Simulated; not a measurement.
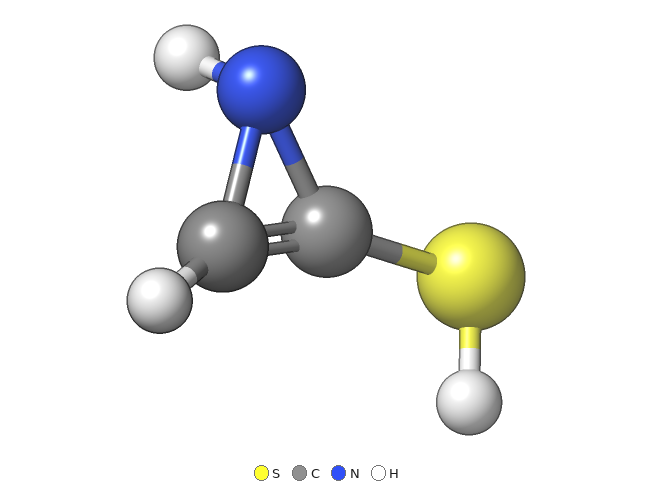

Geometry: relaxed with PBE0-D4/def2-TZVP with one coordinate held away from its value at the minimum. Level of theory: RKS PBE0-D4/def2-TZVP.

Question: Estimate the dispersion correction.

Answer: −10.9 kJ/mol.

Question: What is the dipole moment?

Answer: 2.43 D.

Time and hardware: the run behind this (7 atoms in its input) needed 15 s of wall time on 2 threads (processor not recorded). The program was a development build.
